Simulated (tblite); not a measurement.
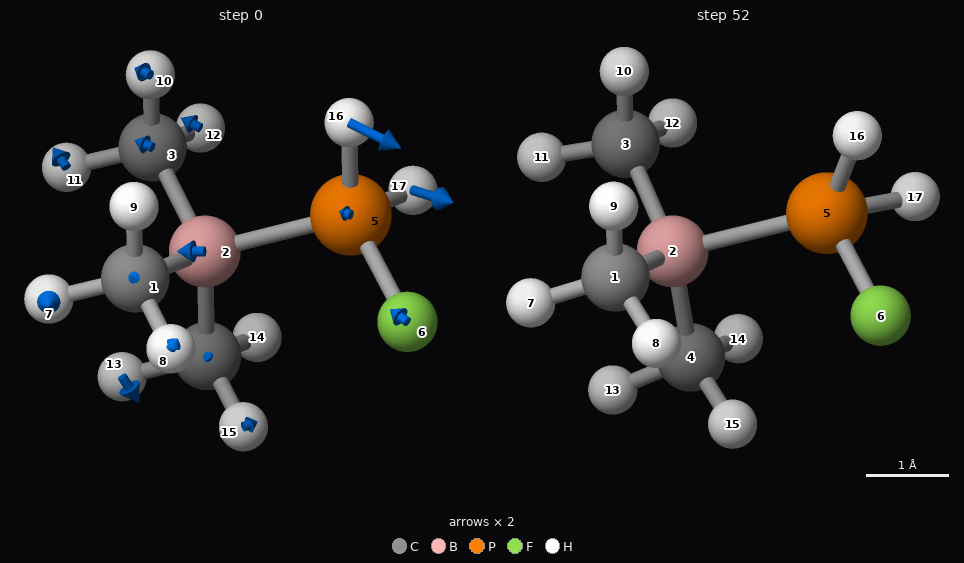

The structure of C₃H₁₁BFP before (left) and after (right) a relaxation, at one scale. The blue arrows give the displacements, magnified 2 times.

Style: ball-and-stick. Shown at a tilt.

Computed with tblite, GFN2-xTB geometry optimisation, gas phase. 

Q: Summarise the run.

A: The energy falls by 18.6 kcal/mol in 52 geometry steps. The largest moves after the best rigid fit, 0.36 Å, are those of H16 and H17. By element the largest moves are H 0.36 Å, B 0.18 Å, F 0.15 Å, C 0.13 Å, P 0.09 Å. Among the contacts that change: B2–P5 1.912 → 2.013 Å, P5–F6 1.679 → 1.608 Å, C1–H7 1.121 → 1.088 Å, C1–H9 1.112 → 1.091 Å. Among the angles between lasting bonds that change: B2–P5–H17 109.0° → 126.3°, B2–P5–H16 109.8° → 126.1°, F6–P5–H16 109.9° → 95.3°.

Timing: the GFN2-xTB geometry optimisation behind this (17 atoms in its input) took 0.28 s of wall time on one thread of Intel Xeon Platinum 8488C, with a peak memory of 0.18 GiB. The host was shared with other jobs, which can slow a run.
